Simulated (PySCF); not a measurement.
**C4H7N (SMILES NCC1C=C1): a first try and a second**

Wanted: energy and one-electron properties of C4H7N, B3LYP5/6-311+G* (density fitting, max memory mb 1860).

The calculation is run with PySCF 2.14.0.

### Step 1. The molecule

C4H7N: 12 atoms, total charge 0, spin state singlet. As SMILES, `NCC1C=C1`. Geometry: relaxed at GFN2-xTB.

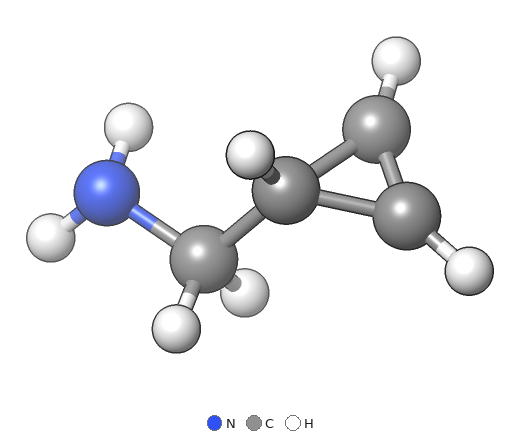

Viewed from a chosen angle; nitrogen blue, carbon grey, hydrogen white.

### Step 2. The input as first written

File input.py:

```python
# NCC1C=C1
import numpy
from pyscf import gto, scf, dft, lo

system = gto.Mole()
system.atom = '''
N       -1.123460       0.022190       1.518290
C       -0.923460       0.022190       1.618290
C        0.555330       0.485840      -0.172840
C        0.072170       0.624710      -1.587720
C        1.250070       0.096530      -1.442820
H       -1.529670      -0.666030       2.142790
H       -1.854720       0.345370       0.892850
H       -0.344410      -1.437970       0.145420
H        0.723720      -0.899270       1.462410
H        0.878750       1.373460       0.364900
H       -0.721840       0.950080      -2.213680
H        2.129620      -0.330800      -1.856940
'''
system.max_memory = 1860
system.basis = '6-311+g*'
system.spin = 0
system.verbose = 3
system.build()

mf = dft.RKS(system)
mf.xc = 'b3lyp5'
mf = mf.density_fit()
mf.max_cycle = 79
mf.kernel()

e_final = mf.e_tot
print(f'total energy: {e_final:.8f} hartree')
dip = mf.dip_moment()
pop, q = mf.mulliken_pop()
quad = mf.quad_moment()
occ = mf.mo_coeff[:, mf.mo_occ > 0]
iaos = lo.vec_lowdin(lo.iao.iao(system, occ), mf.get_ovlp())
c = iaos.T @ mf.get_ovlp() @ occ
pop_iao, q_iao = scf.hf.mulliken_pop(lo.iao.reference_mol(system), (c * mf.mo_occ[mf.mo_occ > 0]) @ c.T, numpy.eye(c.shape[0]), verbose=0)
print('IAO charges', numpy.round(q_iao, 4))
```

Run with:

```
$ OMP_NUM_THREADS=1 python input.py
```

Log:

```text
converged SCF energy = -178.436679686403
total energy: -178.43667969 hartree
Dipole moment(X, Y, Z, Debye):  1.70815,  4.39599, -4.77925
[... 147 lines left out ...]
IAO charges [-0.5181  1.7379 -0.2709 -0.0772 -0.0606 -0.6567 -0.1256 -0.3119 -0.2773
  0.1746  0.1917  0.1941]
```

Run time: 45 s. Hardware: 1 thread of Intel Xeon at 2.50GHz (Skylake/Cascade Lake), shared host; peak memory 0.53 GiB.

### Step 3. Diagnosis

The run finished; that doesn't make the result usable.

Cause: two atoms lie on top of or far too near each other. As the program read them, the closest atoms are 0.22 Å apart, against 1.01 Å in the sound input.

### Step 4. Try two

File start.xyz:

```xyz
12
C4H7N
N     -1.123460     0.022190     1.518290
C     -0.035550    -0.564100     0.747350
C      0.555330     0.485840    -0.172840
C      0.072170     0.624710    -1.587720
C      1.250070     0.096530    -1.442820
H     -1.529670    -0.666030     2.142790
H     -1.854720     0.345370     0.892850
H     -0.344410    -1.437970     0.145420
H      0.723720    -0.899270     1.462410
H      0.878750     1.373460     0.364900
H     -0.721840     0.950080    -2.213680
H      2.129620    -0.330800    -1.856940
```

File calc.py:

```python
import numpy
from pyscf import gto, scf, dft, lo

mol = gto.M(
    atom='start.xyz',
    max_memory=1860,
    verbose=3,
    basis='6-311+g*',
    charge=0,
)

calc0 = dft.RKS(mol)
calc0.xc = 'b3lyp5'
calc0 = calc0.density_fit()
calc0.kernel()

etot = calc0.e_tot
print('Final energy', etot)
dip = calc0.dip_moment()
pop, q = calc0.mulliken_pop()
quad = calc0.quad_moment()
occ = calc0.mo_coeff[:, calc0.mo_occ > 0]
iaos = lo.vec_lowdin(lo.iao.iao(mol, occ), calc0.get_ovlp())
c = iaos.T @ calc0.get_ovlp() @ occ
pop_iao, q_iao = scf.hf.mulliken_pop(lo.iao.reference_mol(mol), (c * calc0.mo_occ[calc0.mo_occ > 0]) @ c.T, numpy.eye(c.shape[0]), verbose=0)
print('IAO charges', numpy.round(q_iao, 4))
```

Run with:

```
$ OMP_NUM_THREADS=1 python calc.py
```

Log:

```text
converged SCF energy = -211.191761113889
Final energy -211.1917611138887
Dipole moment(X, Y, Z, Debye): -0.44094, -1.05352, -1.08874
[... 147 lines left out ...]
IAO charges [-0.5903 -0.1449 -0.1122 -0.162  -0.1551  0.2422  0.2383  0.0981  0.1324
  0.1203  0.166   0.1673]
```

Wall time 27 s (1 thread of Intel Xeon at 2.50GHz (Skylake/Cascade Lake), shared host); peak memory 0.53 GiB.

Atomic charges (e):

```csv
atom,Mulliken,IAO
N1,-0.555,-0.590
C2,-0.728,-0.145
C3,+0.135,-0.112
C4,-0.289,-0.162
C5,-0.251,-0.155
H6,+0.312,+0.242
H7,+0.307,+0.238
H8,+0.200,+0.098
H9,+0.221,+0.132
H10,+0.217,+0.120
H11,+0.214,+0.166
H12,+0.216,+0.167
```

### Step 5. Results

Level: B3LYP5/6-311+G* (density fitting, max memory mb 1860).

| quantity | value |
| --- | --- |
| total energy | -211.19176 Eh |
| dipole moment | 1.58 D |
| HOMO energy | -6.41 eV |
| LUMO energy | -0.36 eV |
| HOMO–LUMO gap | 6.05 eV |

What this shows: The first attempt's energy was +891.311 eV off this one. Mulliken charges run from -0.73 on C2 to +0.31 on H6; in a basis this large or diffuse they mean little.
